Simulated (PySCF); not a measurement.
# C2H15GaN2OSi2: geometry, NMR shifts, electronic excitations and core binding energies

Wanted: the NMR shifts, electronic excitations and core binding energies of C2H15GaN2OSi2 (`[H][Ga@TB18-]([H])([N]([SiH3])[SiH2]N)[O+](C)C`), by calculation.

Programs: PySCF 2.14.0, with density-fitted response routines of our own. Each step states its level of theory. These are calculated values for one molecule in the gas phase, unless marked as measured. Atoms are numbered from 0 throughout.

## 1. The starting structure

23 atoms, charge 0, multiplicity 1; geometry from: GFN2-xTB.

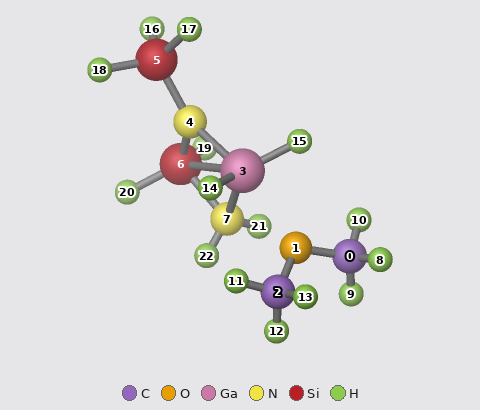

The starting geometry (carbon purple, oxygen amber, gallium pink, nitrogen yellow, silicon red, hydrogen green), atoms numbered.

## 2. Geometry optimisation at PBE0-D3(BJ)/def2-SVP

Job settings and geometry (Å):

```
{"job": {"xc": "PBE0", "basis": "def2-SVP", "d3": "d3bj", "grid": 1, "kind": "geom"}, "charge": 0, "multiplicity": 1}
C      2.331283    -1.742236    -0.679762
O      1.943620    -0.705709     0.192629
C      2.725357    -0.652011     1.364185
Ga     0.108850     0.655482    -0.260269
N     -1.801724     1.289693    -0.343548
Si    -2.570888     2.784498    -0.732098
Si    -2.533029    -0.094597     0.277463
N     -0.971879    -1.027506     0.492066
H      3.367148    -1.605780    -1.008450
H      2.233261    -2.720648    -0.194207
H      1.665845    -1.686303    -1.541158
H      2.337770     0.177109     1.954588
H      2.644357    -1.585445     1.933508
H      3.777377    -0.469197     1.121152
H      0.795424     1.553323     0.792963
H      0.577714     0.478122    -1.720572
H     -3.857936     2.487761    -1.381747
H     -1.671586     3.527138    -1.621442
H     -2.846568     3.558414     0.491388
H     -3.339611    -0.937659    -0.617154
H     -3.132053    -0.077022     1.620269
H     -0.965933    -1.889166    -0.044443
H     -0.821551    -1.291278     1.460592
```

Output:

```text
step   0  E = -2772.43663518  max force = 0.017974
step   1  E = -2772.44544267  max force = 0.004214
step   2  E = -2772.44634882  max force = 0.003176
step   3  E = -2772.44673862  max force = 0.002046
step   4  E = -2772.44691724  max force = 0.001065
step   5  E = -2772.44704558  max force = 0.000686
step   6  E = -2772.44711773  max force = 0.001176
step   7  E = -2772.44717824  max force = 0.001073
step   8  E = -2772.44723224  max force = 0.000727
step   9  E = -2772.44728314  max force = 0.000835
step  10  E = -2772.44734901  max force = 0.001875
step  11  E = -2772.44746126  max force = 0.002486
step  12  E = -2772.44764299  max force = 0.002206
step  13  E = -2772.44764286  max force = 0.002798
step  14  E = -2772.44784117  max force = 0.001462
step  15  E = -2772.44791042  max force = 0.001228
step  16  E = -2772.44801639  max force = 0.001811
step  17  E = -2772.44803623  max force = 0.000959
step  18  E = -2772.44805247  max force = 0.000592
step  19  E = -2772.44806240  max force = 0.000818
step  20  E = -2772.44808759  max force = 0.000970
step  21  E = -2772.44810458  max force = 0.000537
step  22  E = -2772.44811743  max force = 0.000276
optimisation converged
```

Run time: 12 min. Hardware: 1 thread, shared host.

Relaxation path:

```
step  energy from step 0 (eV)  largest force component (eV/Å)
   0                   0.0000                          0.9243
   1                  -0.2397                          0.2167
   2                  -0.2643                          0.1633
   3                  -0.2749                          0.1052
   4                  -0.2798                          0.0548
   5                  -0.2833                          0.0353
   6                  -0.2852                          0.0605
   7                  -0.2869                          0.0552
   8                  -0.2884                          0.0374
   9                  -0.2897                          0.0429
  10                  -0.2915                          0.0964
  11                  -0.2946                          0.1278
  12                  -0.2995                          0.1134
  13                  -0.2995                          0.1439
  14                  -0.3049                          0.0752
  15                  -0.3068                          0.0631
  16                  -0.3097                          0.0931
  17                  -0.3102                          0.0493
  18                  -0.3107                          0.0304
  19                  -0.3110                          0.0421
  20                  -0.3116                          0.0499
  21                  -0.3121                          0.0276
  22                  -0.3124                          0.0142
```

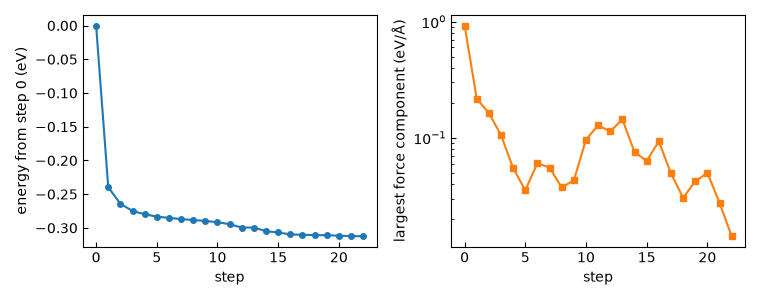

Energy and largest force along the relaxation.

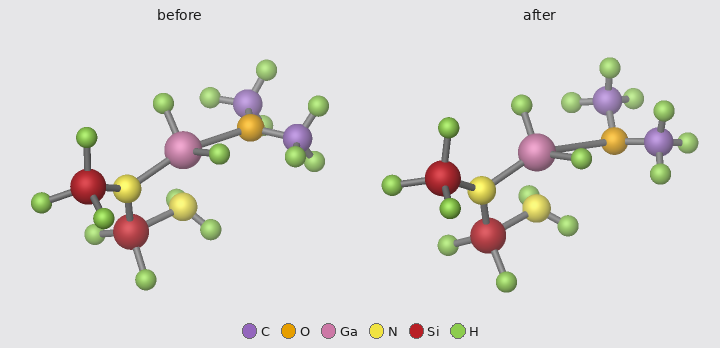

The geometry before (left) and after (right).

Distances of close pairs at the start and the end, largest changes first:

```csv
bond,before (Å),after (Å),change (Å)
O1–Ga3,2.329,2.929,+0.600
Si5–H17,1.467,1.498,+0.031
Si5–H16,1.472,1.502,+0.030
Ga3–N4,2.015,1.986,-0.029
Ga3–H14,1.545,1.574,+0.029
Ga3–H15,1.544,1.572,+0.028
Si5–H18,1.474,1.502,+0.028
Si6–H20,1.470,1.497,+0.027
```

The next job starts from the end point, and lists it.

```
                         at the end point                value
  point group (found at 0.08 Å tolerance)                   C1
rotational constants (GHz, main isotopes)  1.987, 0.487, 0.430
                        dipole moment (D)                 5.22
```

The optimised geometry no longer has the bonds of the starting formula, so what follows describes that rearranged structure.

## 3. NMR shieldings: PBE0/pcSseg-1

Job settings and geometry (Å):

```
{"job": {"kind": "nmr", "xc": "PBE0", "basis": "pcSseg-1"}, "charge": 0, "multiplicity": 1}
C      2.405338    -1.837781    -0.717343
O      1.790139    -1.349985     0.438573
C      2.701302    -0.989261     1.434814
Ga    -0.046427     0.835031    -0.217177
N     -1.923774     1.478524    -0.291852
Si    -2.507988     2.982003    -0.896372
Si    -2.646569     0.130287     0.435981
N     -1.118938    -0.854495     0.515261
H      3.081201    -1.087421    -1.169713
H      2.990124    -2.755362    -0.511095
H      1.619638    -2.073195    -1.448177
H      2.134041    -0.584061     2.283664
H      3.291872    -1.860453     1.779666
H      3.403533    -0.208737     1.085403
H      0.769052     1.459837     0.974742
H      0.527456     0.501235    -1.642560
H     -3.703345     2.809486    -1.788814
H     -1.427089     3.647106    -1.691614
H     -2.923745     3.941223     0.181839
H     -3.670289    -0.623155    -0.354002
H     -3.142786     0.251731     1.843286
H     -1.039475    -1.638821    -0.130243
H     -0.789006    -1.180664     1.421947
```

Method: GIAO PBE0/pcSseg-1 NMR shielding, non-relativistic, gas phase.

Output:

```text
coarse grid: 83104 points
cycle   1  E = -2772.6385519089  dE = -1.777e-01  |g| = 1.177e+00  |ddm| = 4.198e+00
cycle   2  E = -2772.4128393584  dE =  2.257e-01  |g| = 1.577e+00  |ddm| = 1.897e+00
cycle   3  E = -2772.7926248158  dE = -3.798e-01  |g| = 2.430e-01  |ddm| = 1.428e+00
cycle   4  E = -2772.8041098408  dE = -1.149e-02  |g| = 8.474e-02  |ddm| = 2.596e-01
cycle   5  E = -2772.8051126760  dE = -1.003e-03  |g| = 1.840e-02  |ddm| = 7.197e-02
cycle   6  E = -2772.8051723603  dE = -5.968e-05  |g| = 7.099e-03  |ddm| = 1.676e-02
cycle   7  E = -2772.8051798512  dE = -7.491e-06  |g| = 9.514e-04  |ddm| = 4.623e-03
final grid: 173336 points
cycle   8  E = -2772.8051887449  dE =  8.204e-10  |g| = 1.173e-03  |ddm| = 2.517e-03
cycle   9  E = -2772.8051883833  dE =  3.615e-07  |g| = 1.830e-03  |ddm| = 2.433e-03
cycle  10  E = -2772.8051890203  dE = -6.370e-07  |g| = 1.819e-04  |ddm| = 1.453e-03
cycle  11  E = -2772.8051890274  dE = -7.130e-09  |g| = 4.759e-05  |ddm| = 2.038e-04
cycle  12  E = -2772.8051890278  dE = -3.829e-10  |g| = 4.786e-06  |ddm| = 3.862e-05
converged SCF energy = -2772.8051890278

GIAO shielding tensors (ppm)
atom      isotropic    diamagn.    paramagn.     s11        s22        s33       span
  0 C      123.475     243.877    -120.402     94.591     96.752    179.083     84.492
  1 O      332.976     404.187     -71.211    315.472    318.457    365.000     49.528
  2 C      123.622     243.250    -119.628     94.595     96.700    179.572     84.977
  3 Ga    1491.458    2643.346   -1151.888   1369.517   1443.649   1661.207    291.690
  4 N      234.156     333.384     -99.228    200.728    232.156    269.585     68.857
  5 Si     415.961     878.253    -462.293    374.702    385.198    487.982    113.280
  6 Si     378.766     880.866    -502.100    326.308    358.805    451.185    124.878
  7 N      226.481     325.551     -99.070    193.673    231.082    254.689     61.017
  8 H       28.280      29.971      -1.691     24.336     26.647     33.859      9.523
  9 H       28.293      27.756       0.537     24.615     25.546     34.718     10.104
 10 H       27.751      31.652      -3.901     23.298     26.681     33.274      9.975
 11 H       27.676      31.200      -3.524     23.258     26.496     33.274     10.016
 12 H       28.284      27.466       0.818     24.528     25.582     34.742     10.214
 13 H       28.306      29.620      -1.314     24.359     26.590     33.968      9.609
 14 H       26.484      33.272      -6.788     19.848     23.596     36.009     16.161
 15 H       26.540      33.409      -6.869     20.019     23.565     36.036     16.017
 16 H       26.532      26.724      -0.192     22.919     24.431     32.245      9.327
 17 H       26.729      28.637      -1.908     22.938     25.469     31.780      8.842
 18 H       26.546      26.940      -0.394     22.867     24.339     32.434      9.567
 19 H       25.834      28.709      -2.875     22.128     23.627     31.747      9.619
 20 H       25.823      28.890      -3.067     22.096     23.743     31.631      9.535
 21 H       29.380      35.109      -5.729     23.988     25.855     38.298     14.310
 22 H       29.535      34.945      -5.409     23.521     25.967     39.118     15.596
```

It took 71 s on 1 thread, shared host.

The references, computed at this level on geometries of the same kind, shield at (ppm): ¹H TMS 31.27, ¹³C TMS 184.4, ²⁹Si TMS 352.0, ¹⁵N NH3 265.7, ¹⁷O H2O 334.6, ⁷¹Ga GaH4- 1710. Their shielding less the atom's gives the shift. The references are single molecules in the gas phase, so shifts against H2O, NH3, PH3, H3PO4 or CFCl3 are not on the usual liquid scales and can be off by tens of ppm. Shifts against hydride references such as AlH4− lie on their own scale. Each atom is listed at this fixed geometry, with no averaging over motion; a spectrum would average atoms that exchange fast.

| atoms | σ (ppm) | δ (ppm) |
| --- | --- | --- |
| C0 | 123.5 | 60.9 |
| C2 | 123.6 | 60.8 |
| H20 | 25.82 | 5.44 |
| H19 | 25.83 | 5.43 |
| H14 | 26.48 | 4.78 |
| H16 | 26.53 | 4.74 |
| H15 | 26.54 | 4.73 |
| H18 | 26.55 | 4.72 |
| H17 | 26.73 | 4.54 |
| H11 | 27.68 | 3.59 |
| H10 | 27.75 | 3.52 |
| H8 | 28.28 | 2.99 |
| H12 | 28.28 | 2.98 |
| H9 | 28.29 | 2.97 |
| H13 | 28.31 | 2.96 |
| H21 | 29.38 | 1.89 |
| H22 | 29.54 | 1.73 |
| O1 | 333.0 | 1.6 |
| Ga3 | 1491 | 219 |
| N7 | 226.5 | 39.2 |
| N4 | 234.2 | 31.5 |
| Si6 | 378.8 | -26.8 |
| Si5 | 416.0 | -64.0 |

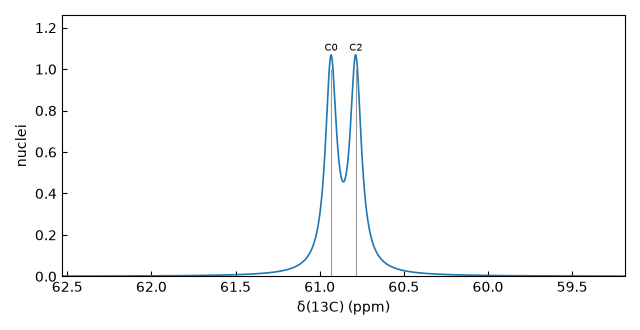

¹³C lines at the computed shifts, without couplings. Lines are broadened to a width of 0.08 ppm (Lorentzian).

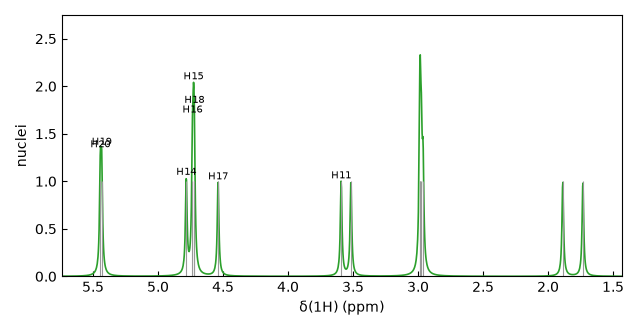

¹H lines at the computed shifts, without couplings. Lines are broadened to a width of 0.01 ppm (Lorentzian).

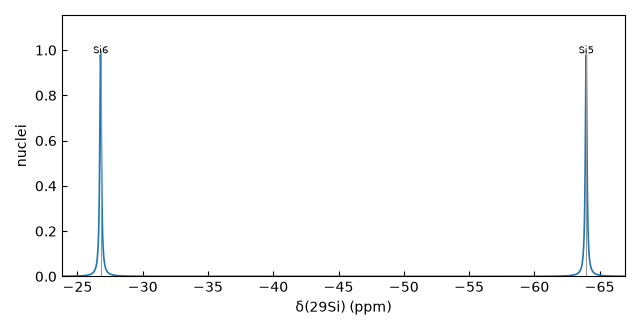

²⁹Si lines at the computed shifts, without couplings. Lines are broadened to a width of 0.15 ppm (Lorentzian).

Charges from the same density, by scheme (e):

```csv
atoms,Mulliken,IAO,Hirshfeld,ESP fit
C0,-0.05,-0.19,-0.04,-0.32
O1,-0.54,-0.36,-0.11,-0.15
C2,-0.05,-0.19,-0.04,-0.31
Ga3,0.69,0.49,0.34,0.73
N4,-1.09,-1.03,-0.40,-0.69
Si5,0.64,0.73,0.31,0.44
Si6,0.86,0.99,0.39,0.84
N7,-0.73,-0.72,-0.23,-0.93
```

IAO charges:

C0 -0.19; O1 -0.36; C2 -0.19; Ga3 0.49; N4 -1.03; Si5 0.73; Si6 0.99; N7 -0.72; H8 0.13; H9 0.12; H10 0.15; H11 0.15; H12 0.12; H13 0.13; H14 -0.17; H15 -0.16; H16 -0.15; H17 -0.14; H18 -0.15; H19 -0.15; H20 -0.15; H21 0.28; H22 0.28

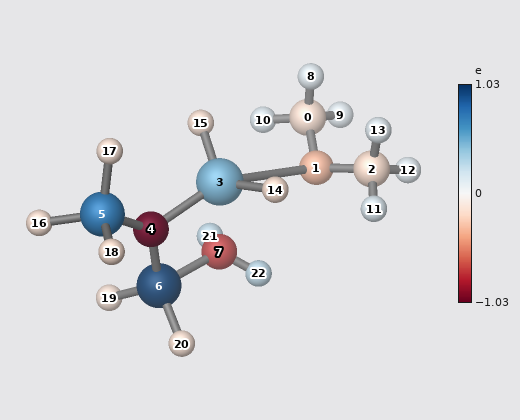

IAO charges, as colours on the atoms.

Mayer bond orders: C0–O1 0.92, O1–C2 0.92, O1–Ga3 0.06, Ga3–N4 0.53, N4–Si5 0.98, N4–Si6 1.11, Si6–N7 0.76.

## 4. Ultraviolet spectrum: B3LYP/def2-SVPD

Settings changed since step 3:

```diff
@@ -1,2 +1,2 @@
-{"job": {"kind": "nmr", "xc": "PBE0", "basis": "pcSseg-1"}, "charge": 0, "multiplicity": 1}
+{"job": {"kind": "uv", "xc": "B3LYP", "basis": "def2-SVPD", "ip": true}, "charge": 0, "multiplicity": 1}
 C      2.405338    -1.837781    -0.717343
```

Level: TDDFT B3LYP/def2-SVPD, vertical, gas phase, core orbitals frozen in the response.

Output:

```text
coarse grid: 83104 points
cycle   1  E = -2773.1935737420  dE = -1.565e-01  |g| = 9.588e-01  |ddm| = 7.208e+00
cycle   2  E = -2772.8331032526  dE =  3.605e-01  |g| = 1.600e+00  |ddm| = 3.200e+00
cycle   3  E = -2773.3507439247  dE = -5.176e-01  |g| = 2.135e-01  |ddm| = 2.172e+00
cycle   4  E = -2773.3597655360  dE = -9.022e-03  |g| = 7.778e-02  |ddm| = 3.568e-01
cycle   5  E = -2773.3606678079  dE = -9.023e-04  |g| = 2.260e-02  |ddm| = 1.076e-01
cycle   6  E = -2773.3607652845  dE = -9.748e-05  |g| = 8.352e-03  |ddm| = 3.398e-02
cycle   7  E = -2773.3607766214  dE = -1.134e-05  |g| = 8.348e-04  |ddm| = 9.854e-03
cycle   8  E = -2773.3607767995  dE = -1.781e-07  |g| = 3.528e-04  |ddm| = 1.910e-03
final grid: 173336 points
cycle   9  E = -2773.3607305807  dE = -1.841e-07  |g| = 5.886e-04  |ddm| = 1.147e-02
cycle  10  E = -2773.3607304589  dE =  1.218e-07  |g| = 9.722e-04  |ddm| = 1.882e-03
cycle  11  E = -2773.3607306575  dE = -1.986e-07  |g| = 6.603e-05  |ddm| = 1.034e-03
cycle  12  E = -2773.3607306585  dE = -9.886e-10  |g| = 1.733e-05  |ddm| = 1.028e-04
converged SCF energy = -2773.3607306585

Static polarisability (au): isotropic 132.605, principal 119.875 129.060 148.880

Singlet excitations
state   eV       nm        f      main configurations
  1   4.8430    256.0   0.00553   H->L 0.96
  2   5.4783    226.3   0.00302   H->L+1 0.90
  3   6.0710    204.2   0.01303   H->L+2 0.77, H->L+3 0.14
  4   6.1332    202.2   0.00493   H-1->L 0.95
  5   6.2321    198.9   0.00167   H->L+3 0.68, H->L+2 0.12
  6   6.3910    194.0   0.01474   H->L+4 0.67, H-3->L 0.10, H-2->L 0.09
  7   6.4211    193.1   0.00521   H-2->L 0.78
  8   6.4914    191.0   0.03776   H-3->L 0.56, H->L+3 0.12, H->L+6 0.12
  9   6.5290    189.9   0.01023   H->L+6 0.58, H-3->L 0.22, H->L+5 0.12
 10   6.6573    186.2   0.02674   H->L+5 0.65, H->L+6 0.17, H->L+4 0.12

Triplet excitations (Tamm-Dancoff, eV): 4.7223 5.3406 5.9377 5.9906
Vertical ionisation energy (delta-SCF) = 8.2217 eV
```

Wall time 4.2 min (1 thread, shared host).

Frontier orbitals and where they lie:

```csv
orbital,eV,atoms
HOMO−3,-7.93,"Ga3 30 %, H14 22 %, H15 19 %"
HOMO−2,-7.89,"O1 28 %, N4 15 %, Si5 7 %"
HOMO−1,-7.60,"O1 31 %, N4 18 %, Ga3 9 %"
HOMO,-6.39,"N4 49 %, Ga3 9 %, Si5 9 %"
LUMO,-0.65,"Si6 16 %, Ga3 16 %, H21 9 %"
LUMO+1,0.01,"Ga3 22 %, Si6 16 %, Si5 13 %"
LUMO+2,0.36,"Ga3 11 %, C2 11 %, C0 10 %"
```

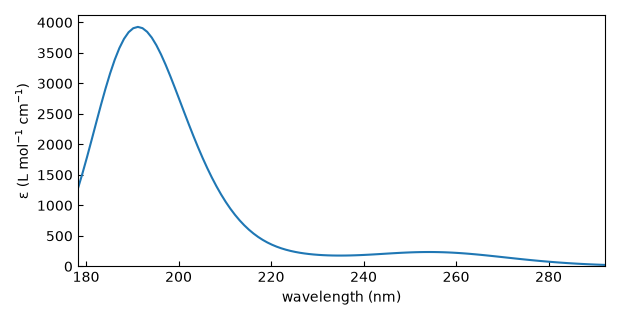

Absorption spectrum: each of the 10 states is a Gaussian band of 0.4 eV half-width at 1/e. Beyond the last state computed it falls off for lack of states.

Ground-state properties from the same run:

```
           property  computed
  dipole moment (D)      4.98
polarisability (Å³)     19.65
 HOMO–LUMO gap (eV)      5.74
      −ε(HOMO) (eV)      6.39
```

## 5. Shielding tensors: HF/pcSseg-1

Settings changed since step 4:

```diff
@@ -1,2 +1,2 @@
-{"job": {"kind": "uv", "xc": "B3LYP", "basis": "def2-SVPD", "ip": true}, "charge": 0, "multiplicity": 1}
+{"job": {"kind": "nmr", "xc": "HF", "basis": "pcSseg-1", "pop": false}, "charge": 0, "multiplicity": 1}
 C      2.405338    -1.837781    -0.717343
```

Level: GIAO HF/pcSseg-1 NMR shielding, non-relativistic, gas phase.

Output:

```text
final grid: 173336 points
cycle   1  E = -2768.9734062638  dE = -6.536e-02  |g| = 7.819e-01  |ddm| = 4.080e+00
cycle   2  E = -2769.0850497435  dE = -1.116e-01  |g| = 4.323e-01  |ddm| = 7.764e-01
cycle   3  E = -2769.1133799362  dE = -2.833e-02  |g| = 8.966e-02  |ddm| = 3.091e-01
cycle   4  E = -2769.1155677455  dE = -2.188e-03  |g| = 1.900e-02  |ddm| = 1.128e-01
cycle   5  E = -2769.1156759453  dE = -1.082e-04  |g| = 4.813e-03  |ddm| = 2.485e-02
cycle   6  E = -2769.1156839557  dE = -8.010e-06  |g| = 1.744e-03  |ddm| = 7.485e-03
cycle   7  E = -2769.1156849766  dE = -1.021e-06  |g| = 4.941e-04  |ddm| = 2.144e-03
cycle   8  E = -2769.1156851169  dE = -1.403e-07  |g| = 1.330e-04  |ddm| = 1.091e-03
cycle   9  E = -2769.1156851273  dE = -1.038e-08  |g| = 3.470e-05  |ddm| = 2.980e-04
cycle  10  E = -2769.1156851280  dE = -7.267e-10  |g| = 1.228e-05  |ddm| = 9.063e-05
converged SCF energy = -2769.1156851280

GIAO shielding tensors (ppm)
atom      isotropic    diamagn.    paramagn.     s11        s22        s33       span
  0 C      136.064     240.420    -104.356    112.151    112.423    183.617     71.467
  1 O      358.619     405.774     -47.154    343.718    346.805    385.335     41.617
  2 C      136.171     239.694    -103.522    112.097    112.307    184.110     72.013
  3 Ga    1687.077    2640.975    -953.898   1565.730   1633.846   1861.654    295.924
  4 N      257.011     339.579     -82.568    227.978    260.978    282.076     54.098
  5 Si     455.445     873.996    -418.551    421.043    429.175    516.117     95.075
  6 Si     424.873     876.852    -451.980    386.332    402.268    486.017     99.685
  7 N      237.881     329.943     -92.062    211.427    238.811    263.405     51.978
  8 H       28.842      30.011      -1.169     25.070     26.810     34.645      9.574
  9 H       28.829      28.418       0.411     24.877     26.004     35.606     10.729
 10 H       28.333      31.063      -2.730     23.525     27.503     33.971     10.446
 11 H       28.251      30.631      -2.381     23.476     27.292     33.984     10.508
 12 H       28.818      28.102       0.715     24.816     26.009     35.628     10.812
 13 H       28.865      29.650      -0.784     25.089     26.756     34.751      9.663
 14 H       27.595      33.401      -5.806     20.882     24.627     37.275     16.393
 15 H       27.639      33.511      -5.871     21.010     24.635     37.274     16.264
 16 H       27.420      27.184       0.236     23.705     25.314     33.242      9.537
 17 H       27.571      28.880      -1.309     23.530     26.366     32.817      9.287
 18 H       27.447      27.368       0.079     23.756     25.204     33.381      9.625
 19 H       27.002      29.121      -2.119     23.205     24.704     33.098      9.893
 20 H       27.023      29.277      -2.254     23.234     24.805     33.031      9.796
 21 H       29.903      35.589      -5.686     23.871     25.918     39.919     16.049
 22 H       29.987      35.399      -5.412     23.353     25.983     40.626     17.273
```

Run time: 37 s. Hardware: 1 thread, shared host.

Key values: δ C0 54.8, C2 54.7, O1 -25.3, Ga3 152, H19 4.68, H20 4.66 ppm.

(Continued in part 2 of 2.)
